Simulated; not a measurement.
# ScSi8: a trial structure relaxed, part 2 of 3

The task: take a trial cell of ScSi8 to zero force and stress.

DFT PBE, scalar-relativistic, plane waves, PAW. The steps go on from the part before.

## 3. Coarse relaxation

The input, input.yaml:

```yaml
crystal:
  lattice:
    - [6.63972931, 0.0, 0.0]
    - [-3.31986465, 5.75017425, 0.0]
    - [0.0, 0.0, 3.02594983]
  atoms:
    - { symbol: Sc, position: [0.0, 0.0, 0.0] }
    - { symbol: Si, position: [0.8099998, 0.1900002, 0.5] }
    - { symbol: Si, position: [0.8099998, 0.6199996, 0.5] }
    - { symbol: Si, position: [0.3800004, 0.1900002, 0.5] }
    - { symbol: Si, position: [0.1900002, 0.8099998, 0.5] }
    - { symbol: Si, position: [0.1900002, 0.3800004, 0.5] }
    - { symbol: Si, position: [0.6199996, 0.8099998, 0.5] }
    - { symbol: Si, position: [0.33333333, 0.66666667, 0.0] }
    - { symbol: Si, position: [0.66666667, 0.33333333, 0.0] }
basis:
  ecutwfc: 420
kpoints:
  mp_grid: { grid: [3, 3, 6] }
hamiltonian:
  xc: pbe
scf:
  occupations: { method: gaussian, width: 0.1 }
  lower_state_search: "off"
output:
  forces: true
  stress: true
  eigenvalues: true
relax:
  adjacent_minimum: "off"
  f_tol: 0.04
  max_steps: 70
  cell: { stress_tol: 0.4 }
```

Command:

```
dft run input.yaml --threads 1 --pin off --max-ram 2560MiB --backend cpu --events-out ev --progress --plain --runs-dir out
```

Standard output:

```text
Warning: RAYON_NUM_THREADS=1 ignored (pool sized by the plan → 1); use --threads N
Engine: dft, x86_64-unknown-linux-gnu
Pseudopotentials: kind: paw
Pseudopotential: Sc, paw, valence charge 11, recommended cutoff 420 eV (normal), Sc.paw
Pseudopotential: Si, paw, valence charge 4, recommended cutoff 420 eV (normal), Si.paw
Functional definition: PBE
  parameter kappa = 0.804
  parameter beta = 0.06672455060314922
  exchange = pbe_x(kappa = kappa, mu = beta*pi^2/3)
  correlation = pbe_c(beta = beta)
Crystal: 9 atoms, lattice volume = 115.530 Å³
Basis set: ecut = 420 eV, 2207 PW (Γ), exchange–correlation on 90×90×48 points (8 copies of the dense FFT grid, shifted against one another)
Bands: 31, of which v1, the nominal top of the filled ones, is band 22 counted from 1 (21 counted from 0)
Symmetry: 24 space group operations
Space group: P6/mmm (ITA 191), of the structure as read, at distance tolerance 4.9e-5 Å
k-points: 12 of 54
Non-local potential: Sc, projectors of the file, l = 0: 3, l = 1: 2, l = 2: 3, l = 3: 1
Non-local potential: Si, projectors of the file, l = 0: 2, l = 1: 2, l = 2: 2
PAW form: soft (Blöchl's): semilocal exchange-correlation on the pseudo side does not see the compensation charge
PAW one-centre angular grid: Sc, 590 points (default); XC on 64 Gauss nodes
PAW one-centre angular grid: Si, 110 points (default); XC on 64 Gauss nodes
Initial density: superposition of atomic densities (neutral atoms: chi_scale 0, normalization atom), corrected by the library's trained network
Initial wavefunctions: pseudopotential atomic-orbital guess
Functional: x = pbe(κ = 0.804, μ = 0.2195149727645171), c = pbe(β = 0.06672455060314922)
SCF iter   1: F=—  HF=-7215.337094 eV  |F-HF|=—  |Δ(HF+E_count)|=         —  Δρ=5.75e-3  dr2=1.01e-1  ethr=1.77e-3  ⟨swp⟩=7.5  Hψ=2020  notcnv=0
preconditioner: auto → Resta (q_TF=auto, 2.314 Å⁻¹)  ε∞=6.9  [insulator: Δε(μ)=0.182 eV  Ē_g=8.433 eV  σ=0.100 eV  W_gap=0.75  n_scr=20 (ndim 8)  ℏωp=20.4 eV  f_vac=0.000  D(μ)=2.04/eV (n_scr^D=6)  ε∞_Penn≈6.9]
SCF iter   2: F=—  HF=-7215.326893 eV  |F-HF|=—  |Δ(HF+E_count)|=   1.02e-2  Δρ=2.89e-3  dr2=1.82e-2  ethr=2.35e-4  ⟨swp⟩=1.0  Hψ=468  notcnv=0
SCF iter   3: F=—  HF=-7215.324455 eV  |F-HF|=—  |Δ(HF+E_count)|=   2.44e-3  Δρ=5.11e-4  dr2=3.00e-4  ethr=4.23e-5  ⟨swp⟩=2.0  Hψ=395  notcnv=0
SCF iter   4: F=—  HF=-7215.324426 eV  |F-HF|=—  |Δ(HF+E_count)|=   2.92e-5  Δρ=7.51e-5  dr2=6.00e-6  ethr=6.97e-7  ⟨swp⟩=2.3  Hψ=518  notcnv=0
SCF iter   5: F=—  HF=-7215.324479 eV  |F-HF|=—  |Δ(HF+E_count)|=   5.24e-5  Δρ=1.61e-5  dr2=3.77e-7  ethr=1.40e-8  ⟨swp⟩=2.6  Hψ=581  notcnv=0
SCF iter   6: F=-7215.324479 eV  HF=-7215.324479 eV  |F-HF|=8.16e-9  |Δ(HF+E_count)|=   1.43e-7  Δρ=3.59e-6  dr2=1.29e-8  ethr=2.33e-10  ⟨swp⟩=9.6  Hψ=1762  notcnv=0
SCF 1 converged in 6 iterations: F = -7215.324479 eV  dr2 = 1.29e-8
relax step   1: F+E_penalty+E_count = -7215.32447885 eV  Δ(F+E_penalty+E_count) = +0.000e0 eV  max|allowed force component| = 9.747e-2 eV/Å  Δτ_max = 0.0000 Å  P = +54.520 GPa  Ω = 115.530 Å³  (6 SCF iters, dr2 threshold 1.00e-7 eV, accepted)
Crystal: 9 atoms, lattice volume = 131.634 Å³
Basis set: ecut = 420 eV, 2597 PW (Γ), exchange–correlation on 90×90×48 points (8 copies of the dense FFT grid, shifted against one another)
Initial density: handed on by an earlier stage of this run
Initial wavefunctions: those handed on with the density
iter 1 solved again at ethr=2.22e-3 eV; its pass at ethr=3.10e-3 eV (dr2=9.53e-1 eV) is discarded
SCF iter   1: F=—  HF=-7219.276195 eV  |F-HF|=—  |Δ(HF+E_count)|=         —  Δρ=1.24e-2  dr2=9.59e-1  ethr=2.22e-3  ⟨swp⟩=1.1  Hψ=2078  notcnv=0
preconditioner: auto → Resta (q_TF=auto, 2.264 Å⁻¹)  ε∞=6.9  [insulator: Δε(μ)=0.106 eV  Ē_g=7.893 eV  σ=0.100 eV  W_gap=0.52  n_scr=32 (ndim 8)  ℏωp=19.1 eV  f_vac=0.000  D(μ)=4.07/eV (n_scr^D=32)  ε∞_Penn≈6.9]
SCF iter   2: F=—  HF=-7219.142164 eV  |F-HF|=—  |Δ(HF+E_count)|=   1.34e-1  Δρ=5.54e-3  dr2=1.39e-1  ethr=2.22e-3  ⟨swp⟩=2.4  Hψ=492  notcnv=0
preconditioner: auto → Kerker (q_TF=auto, 2.264 Å⁻¹)  [metal: Δε(μ)=0.078 eV  Ē_g=7.838 eV  σ=0.100 eV  W_gap=0.42  n_scr=32 (ndim 8)  ℏωp=19.1 eV  f_vac=0.000  D(μ)=3.18/eV (n_scr^D=14)]
SCF iter   3: F=—  HF=-7219.118786 eV  |F-HF|=—  |Δ(HF+E_count)|=   2.34e-2  Δρ=1.76e-3  dr2=7.70e-3  ethr=3.24e-4  ⟨swp⟩=2.2  Hψ=557  notcnv=0  defer=4
SCF iter   4: F=—  HF=-7219.118633 eV  |F-HF|=—  |Δ(HF+E_count)|=   1.54e-4  Δρ=6.11e-4  dr2=1.97e-3  ethr=1.79e-5  ⟨swp⟩=2.5  Hψ=575  notcnv=0  defer=4
SCF iter   5: F=—  HF=-7219.118479 eV  |F-HF|=—  |Δ(HF+E_count)|=   1.54e-4  Δρ=1.30e-4  dr2=3.24e-5  ethr=4.59e-6  ⟨swp⟩=1.8  Hψ=391  notcnv=0  defer=4
SCF iter   6: F=—  HF=-7219.118619 eV  |F-HF|=—  |Δ(HF+E_count)|=   1.41e-4  Δρ=3.64e-5  dr2=3.44e-6  ethr=7.55e-8  ⟨swp⟩=2.3  Hψ=540  notcnv=0  defer=3
SCF iter   7: F=-7219.118619 eV  HF=-7219.118620 eV  |F-HF|=5.82e-7  |Δ(HF+E_count)|=   5.05e-7  Δρ=1.36e-5  dr2=6.90e-7  ethr=2.09e-9  ⟨swp⟩=7.5  Hψ=1708  notcnv=0
the search or the solves at the SCF's close seem to have found levels that the self-consistency loop had missed (the run counts 1). By its estimate they hold under 1e-12 electrons; where the run keeps them, the occupations were computed again with them
SCF 2 converged in 7 iterations: F = -7219.118619 eV  dr2 = 6.90e-7
relax step   2: F+E_penalty+E_count = -7219.11861940 eV  Δ(F+E_penalty+E_count) = -3.794e0 eV  max|allowed force component| = 1.717e-1 eV/Å  Δτ_max = 0.0084 Å  P = +24.093 GPa  Ω = 131.634 Å³  energy of the carried Pulay correction = -4.358e-3 eV  (7 SCF iters, dr2 threshold 9.00e-7 eV, accepted)
Crystal: 9 atoms, lattice volume = 146.821 Å³
Basis set: ecut = 420 eV, 2897 PW (Γ), exchange–correlation on 90×90×48 points (8 copies of the dense FFT grid, shifted against one another)
iter 1 solved again at ethr=1.04e-3 eV; its pass at ethr=3.10e-3 eV (dr2=4.47e-1 eV) is discarded
SCF iter   1: F=—  HF=-7220.620824 eV  |F-HF|=—  |Δ(HF+E_count)|=         —  Δρ=8.51e-3  dr2=4.50e-1  ethr=1.04e-3  ⟨swp⟩=1.0  Hψ=2113  notcnv=0
preconditioner: auto → Resta (q_TF=auto, 2.223 Å⁻¹)  ε∞=7.0  [insulator: Δε(μ)=0.105 eV  Ē_g=7.392 eV  σ=0.100 eV  W_gap=0.52  n_scr=32 (ndim 8)  ℏωp=18.1 eV  f_vac=0.000  D(μ)=3.47/eV (n_scr^D=20)  ε∞_Penn≈7.0]
SCF iter   2: F=—  HF=-7220.558798 eV  |F-HF|=—  |Δ(HF+E_count)|=   6.20e-2  Δρ=4.06e-3  dr2=7.48e-2  ethr=1.04e-3  ⟨swp⟩=2.5  Hψ=483  notcnv=0
preconditioner: auto → Kerker (q_TF=auto, 2.223 Å⁻¹)  [metal: Δε(μ)=0.071 eV  Ē_g=7.352 eV  σ=0.100 eV  W_gap=0.37  n_scr=32 (ndim 8)  ℏωp=18.1 eV  f_vac=0.000  D(μ)=3.28/eV (n_scr^D=14)]
SCF iter   3: F=—  HF=-7220.545310 eV  |F-HF|=—  |Δ(HF+E_count)|=   1.35e-2  Δρ=1.17e-3  dr2=3.88e-3  ethr=1.74e-4  ⟨swp⟩=2.6  Hψ=523  notcnv=0
SCF iter   4: F=—  HF=-7220.545251 eV  |F-HF|=—  |Δ(HF+E_count)|=   5.90e-5  Δρ=2.80e-4  dr2=3.25e-4  ethr=9.03e-6  ⟨swp⟩=2.6  Hψ=570  notcnv=0
SCF iter   5: F=—  HF=-7220.545387 eV  |F-HF|=—  |Δ(HF+E_count)|=   1.36e-4  Δρ=9.60e-5  dr2=3.16e-5  ethr=7.56e-7  ⟨swp⟩=2.5  Hψ=571  notcnv=0
SCF iter   6: F=-7220.545389 eV  HF=-7220.545389 eV  |F-HF|=1.36e-7  |Δ(HF+E_count)|=   1.97e-6  Δρ=1.52e-5  dr2=4.22e-7  ethr=2.09e-9  ⟨swp⟩=6.3  Hψ=1887  notcnv=0
SCF 3 converged in 6 iterations: F = -7220.545389 eV  dr2 = 4.22e-7
relax step   3: F+E_penalty+E_count = -7220.54538887 eV  Δ(F+E_penalty+E_count) = -1.427e0 eV  max|allowed force component| = 1.733e-1 eV/Å  Δτ_max = 0.0005 Å  P = +7.347 GPa  Ω = 146.821 Å³  energy of the carried Pulay correction = -7.982e-3 eV  (6 SCF iters, dr2 threshold 9.00e-7 eV, accepted)
[... 11 lines left out ...]
relax step   4: F+E_penalty+E_count = -7220.74999033 eV  Δ(F+E_penalty+E_count) = -2.046e-1 eV  max|allowed force component| = 7.216e-2 eV/Å  Δτ_max = 0.0124 Å  P = -1.976 GPa  Ω = 160.802 Å³  energy of the carried Pulay correction = -1.097e-2 eV  (6 SCF iters, dr2 threshold 9.00e-7 eV, accepted)
[... 11 lines left out ...]
relax step   5: F+E_penalty+E_count = -7220.77161880 eV  Δ(F+E_penalty+E_count) = -2.163e-2 eV  max|allowed force component| = 4.463e-2 eV/Å  Δτ_max = 0.0121 Å  P = -0.072 GPa  Ω = 157.373 Å³  energy of the carried Pulay correction = -1.027e-2 eV  (6 SCF iters, dr2 threshold 9.00e-7 eV, accepted)
[... 11 lines left out ...]
relax step   6: F+E_penalty+E_count = -7220.77777525 eV  Δ(F+E_penalty+E_count) = -6.156e-3 eV  max|allowed force component| = 1.468e-2 eV/Å  Δτ_max = 0.0063 Å  P = +0.098 GPa  Ω = 157.142 Å³  energy of the carried Pulay correction = -1.022e-2 eV  (6 SCF iters, dr2 threshold 9.00e-7 eV, accepted)
[... 12 lines left out ...]
relax step   7: F+E_penalty+E_count = -7220.81997678 eV  Δ(F+E_penalty+E_count) = -4.220e-2 eV  max|allowed force component| = 1.846e-2 eV/Å  Δτ_max = 0.0000 Å  P = +0.373 GPa  Ω = 157.142 Å³  stress off target by 4.94e-1 GPa  SCF on the basis re-selected at this cell (its energy is not comparable with the rows above)  (6 SCF iters)
[... 13 lines left out ...]
relax step   8: F+E_penalty+E_count = -7220.82078226 eV  Δ(F+E_penalty+E_count) = -8.055e-4 eV  max|allowed force component| = 2.559e-3 eV/Å  Δτ_max = 0.0015 Å  P = -0.014 GPa  Ω = 157.798 Å³  energy of the carried Pulay correction = -9.894e-5 eV  (6 SCF iters, dr2 threshold 6.10e-7 eV, accepted)
iter 1 solved again at ethr=8.44e-8 eV; its pass at ethr=3.10e-3 eV (dr2=3.63e-5 eV) is discarded
SCF iter   1: F=—  HF=-7220.820917 eV  |F-HF|=—  |Δ(HF+E_count)|=         —  Δρ=4.65e-6  dr2=5.00e-9  ethr=8.44e-8  ⟨swp⟩=3.4  Hψ=2958  notcnv=0
eigensolver tolerance schedule: the retry pair's looser diagonalisation over-reported the residual by 7255.30 of it (diagonalisation noise at 0.25 of the residual, at the tolerance the schedule requests for it); recorded, not acted on — ethr = c·dr2/N_el stays at c = 1.0e-1
preconditioner: auto → Resta (q_TF=auto, 2.197 Å⁻¹)  ε∞=7.2  [insulator: Δε(μ)=0.145 eV  Ē_g=7.027 eV  σ=0.100 eV  W_gap=0.69  n_scr=32 (ndim 8)  ℏωp=17.5 eV  f_vac=0.000  D(μ)=2.59/eV (n_scr^D=12)  ε∞_Penn≈7.2]
SCF iter   2: F=—  HF=-7220.820903 eV  |F-HF|=—  |Δ(HF+E_count)|=   1.43e-5  Δρ=2.52e-6  dr2=1.88e-9  ethr=1.16e-11  ⟨swp⟩=3.0  Hψ=813  notcnv=0
iter 3 did not close the SCF: its close was put off for the readings that it lacked (scf_convergence_deferred on its scf_iter line)
SCF iter   3: F=-7220.820903 eV  HF=-7220.820903 eV  |F-HF|=2.40e-9  |Δ(HF+E_count)|=   1.44e-8  Δρ=1.01e-6  dr2=3.27e-10  ethr=4.38e-12  ⟨swp⟩=2.3  Hψ=632  notcnv=0
iter 4 did not close the SCF: its close was put off for the readings that it lacked (scf_convergence_deferred on its scf_iter line)
SCF iter   4: F=-7220.820903 eV  HF=-7220.820903 eV  |F-HF|=2.73e-12  |Δ(HF+E_count)|=   2.52e-9  Δρ=5.40e-8  dr2=5.10e-12  ethr=1.00e-12  ⟨swp⟩=2.5  Hψ=592  notcnv=0
iter 5 did not close the SCF: its close was put off for the readings that it lacked (scf_convergence_deferred on its scf_iter line)
SCF iter   5: F=-7220.820903 eV  HF=-7220.820903 eV  |F-HF|=1.82e-12  |Δ(HF+E_count)|=  3.64e-12  Δρ=1.86e-8  dr2=8.22e-13  ethr=1.00e-12  ⟨swp⟩=1.0  Hψ=372  notcnv=0
iter 6 did not close the SCF: its close was put off for the readings that it lacked (scf_convergence_deferred on its scf_iter line)
SCF iter   6: F=-7220.820903 eV  HF=-7220.820903 eV  |F-HF|=9.09e-13  |Δ(HF+E_count)|=  9.09e-13  Δρ=2.18e-9  dr2=5.96e-15  ethr=1.00e-12  ⟨swp⟩=1.0  Hψ=372  notcnv=0
SCF iter   7: F=-7220.820903 eV  HF=-7220.820903 eV  |F-HF|=9.09e-13  |Δ(HF+E_count)|=  1.82e-12  Δρ=4.23e-10  dr2=2.30e-16  ethr=1.00e-12  ⟨swp⟩=2.1  Hψ=963  notcnv=0
SCF 9 converged in 7 iterations: F = -7220.820903 eV  dr2 = 2.30e-16
relax step   9: F+E_penalty+E_count = -7220.82090266 eV  Δ(F+E_penalty+E_count) = -1.204e-4 eV  max|allowed force component| = 2.588e-3 eV/Å  Δτ_max = 0.0000 Å  P = -0.014 GPa  Ω = 157.798 Å³  stress off target by 4.31e-2 GPa  SCF on the basis re-selected at this cell (its energy is not comparable with the rows above)  (7 SCF iters)
basis re-selected at this cell: Δ(F+E_penalty+E_count) = -1.204e-4 eV, ΔP = +0.000 GPa vs the last step (what re-selecting the basis moved, of the pressure what is left beyond the Pulay correction that the steps carried, after the strain that the cell walked since its last selection, with what the two solves' SCF thresholds leave and, on support functions, any second-order correction that the steps lacked; it is no measure of the basis error at this ecutwfc). This SCF's stress stands 4.31e-2 GPa from its target on what of the cell is left free (relax.cell.stress_tol is 4.00e-1 GPa) and its largest allowed force component is 2.59e-3 eV/Å (relax.f_tol is 4.00e-2 eV/Å): within both
SCF converged after 7 iterations
Free energy (F): -7220.820903 eV
Harris-Foulkes:  -7220.820903 eV  (|F-HF|=9.09e-13)
Internal energy: -7220.807932 eV  (E = F + TS)
E sigma→0 (E₀):  -7220.814417 eV
Entropy (-TS):   -0.012970 eV (-1.441 meV/atom)
Fermi energy:    8.633590 eV
--- Per-component energies (eV) ---
  E_band       = -74.150596
  E_kinetic    = 586.255697
  E_local      = -1246.636645  (includes V_loc(G=0)·N_el)
  E_nonlocal   = 287.938980
  E_hartree    = 469.658512
  E_xc         = -548.727483
  E_vxc        = -507.049215  (∫ρ·V_xc dr)
  E_paw        = -5055.561807  (= ΣΔE_a)
  E_vpaw       = -133.976503  (= ΣTr[D̂ρ^β])
  E_aug_tail   = 0.000065  (compensation charges beyond the density's cutoff)
  E_ewald      = -1713.735252
  E_smearing   = -0.012970  (= −TS)
  E_closure    = 0.000000  (closes the sum)
  Σ components = -7220.820903   (vs F -7220.820903, Δ=0.00e0)
--- Forces (eV/Å), atoms counted from 1 ---
  atom   1  Sc    -0.00000000     0.00000000     0.00000000
  atom   2  Si     0.00224110    -0.00129390    -0.00000000
  atom   3  Si     0.00000000     0.00258780     0.00000000
  atom   4  Si    -0.00224110    -0.00129390     0.00000000
  atom   5  Si    -0.00224110     0.00129390     0.00000000
  atom   6  Si    -0.00000000    -0.00258780     0.00000000
  atom   7  Si     0.00224110     0.00129390    -0.00000000
  atom   8  Si     0.00000000    -0.00000000     0.00000000
  atom   9  Si    -0.00000000     0.00000000    -0.00000000
  max |Σ_I F_I| component: 1.61e-17 eV/Å
--- Stress (GPa, compression-positive) ---
        0.001044      -0.000000      -0.000000
       -0.000000       0.001044       0.000000
       -0.000000       0.000000      -0.043075
  P = ⅓ Tr σ = -0.0137 GPa (-0.137 kbar)
--- Band table (eV; the first three rows and the last of 12) ---
  k-point 0: bands = ["-40.9353", "-19.6232", "-19.6232", "-19.4898", "-4.0318", "-2.0369", "-0.7064", "-0.7064", "0.2639", "0.2639", "0.6781", "5.9316", "5.9316", "6.0576", "7.1457", "7.4002", "7.4002", "7.8858", "8.0384", "8.0384", "8.4534", "8.9975", "8.9975", "9.3505", "9.8791", "11.3998", "11.3998", "11.4954", "11.4954", "11.6912", "11.8687"]
  k-point 1: bands = ["-40.9323", "-19.6180", "-19.6180", "-19.5293", "-3.7085", "-1.6971", "-0.4787", "-0.4787", "0.5625", "0.5625", "0.9278", "4.7809", "5.8618", "5.8618", "6.1258", "6.2382", "7.4886", "7.4886", "8.1121", "8.1121", "8.1268", "8.2513", "8.2513", "9.3994", "9.3994", "10.2691", "10.2833", "10.5611", "10.5611", "11.3718", "12.5126"]
  k-point 2: bands = ["-40.9261", "-19.6075", "-19.6075", "-19.6073", "-2.7886", "-0.6826", "0.0952", "0.0952", "1.0265", "1.3917", "1.3917", "2.7512", "3.2957", "5.1255", "5.1255", "5.9242", "5.9242", "6.6592", "7.2296", "7.5682", "7.5682", "8.6926", "8.6926", "9.4474", "9.4474", "9.9703", "9.9703", "10.0456", "11.1625", "11.5842", "11.5842"]
  k-point 11: bands = ["-40.9231", "-19.6458", "-19.6022", "-19.6022", "-0.9257", "-0.9257", "-0.6061", "0.4737", "0.4737", "1.7989", "1.7989", "3.1289", "4.7006", "4.7006", "4.7784", "4.9577", "4.9577", "5.7460", "6.4566", "6.8962", "6.8962", "7.5363", "8.2745", "8.2745", "8.2899", "10.0408", "10.0408", "11.3427", "11.3427", "11.8001", "12.5668"]
--- Relaxed structure (7 steps of the walk, 7 accepted, 2 SCFs on fresh bases) ---
  F+E_penalty+E_count = -7220.82090266 eV   max|allowed force component| = 2.588e-3 eV/Å   (the final SCF, on the basis selected at the relaxed cell)
  cell:  # Å, volume = 157.7980 Å³
    - [7.304954072870258, -3.1759709735379624e-9, -2.0567101894715443e-33]
    - [-3.6524770336846575, 6.326275802172231, 1.9378852753618336e-33]
    - [1.9942820980470556e-35, 3.190851356875289e-34, 3.4145679340258916]
  atoms:
    - { symbol: Sc, position: [-1.4150064906980689e-19, -4.71377964421896e-20, -5.1998126179725325e-34] }
    - { symbol: Si, position: [0.8107616415685456, 0.18923835843145428, 0.49999999999999994] }
    - { symbol: Si, position: [0.8107616415685457, 0.6215232831370913, 0.49999999999999994] }
    - { symbol: Si, position: [0.3784767168629086, 0.18923835843145437, 0.49999999999999994] }
    - { symbol: Si, position: [0.1892383584314543, 0.8107616415685457, 0.49999999999999994] }
    - { symbol: Si, position: [0.1892383584314543, 0.3784767168629087, 0.49999999999999994] }
    - { symbol: Si, position: [0.6215232831370912, 0.8107616415685455, 0.49999999999999994] }
    - { symbol: Si, position: [0.3333333333333332, 0.6666666666666666, 2.119606276838823e-34] }
    - { symbol: Si, position: [0.6666666666666667, 0.3333333333333333, 4.2234972152024743e-35] }
```

Run time: 35 s. Hardware: 1 thread of Intel Xeon, shared host; peak memory 0.44 GiB.

Relaxation path:

```
step  E - E(step 1) (eV/cell)  largest force component (eV/Å)  pressure (GPa)  volume (Å³)
   1                   0.0000                          0.0975           54.52       115.53
   2                  -3.7941                          0.1717           24.09       131.63
   3                  -5.2209                          0.1733            7.35       146.82
   4                  -5.4255                          0.0722           -1.98       160.80
   5                  -5.4471                          0.0446           -0.07       157.37
   6                  -5.4533                          0.0147            0.10       157.14
   7                  -5.4955                          0.0185            0.37       157.14
   8                  -5.4963                          0.0026           -0.01       157.80
   9                  -5.4964                          0.0026           -0.01       157.80
```

Step 1 is the start. Steps 7, 9 each repeat the geometry before them on a plane-wave basis chosen anew, so the energy can jump there without any move.

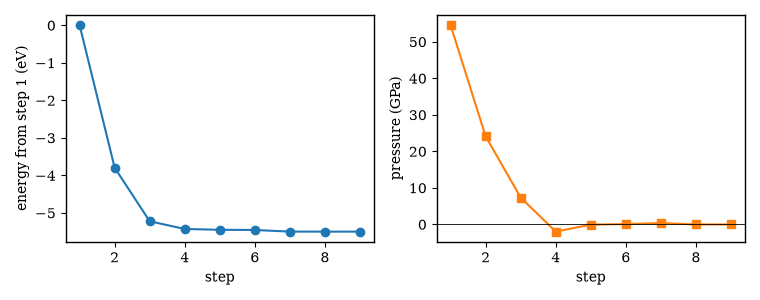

Energy and pressure along the relaxation.

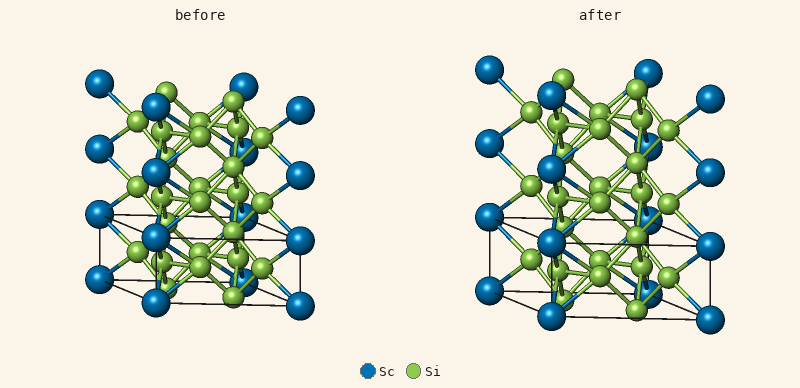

The structure before (left) and after (right) the relaxation, drawn at the same scale.

|  | before | after | change |
| --- | --- | --- | --- |
| a (Å) | 6.640 | 7.305 | +10.0 % |
| b (Å) | 6.640 | 7.305 | +10.0 % |
| c (Å) | 3.026 | 3.415 | +12.8 % |
| volume (Å³/atom) | 12.84 | 17.53 | +36.6 % |
| shortest distance (Å) | 2.185 | 2.394 | +9.6 % |
| space group (0.01 Å) | P6/mmm | P6/mmm | same |

Forces and stress were held to the start's 24 operations: a distortion of lower symmetry was not tested.

(Continued in part 3 of 3.)
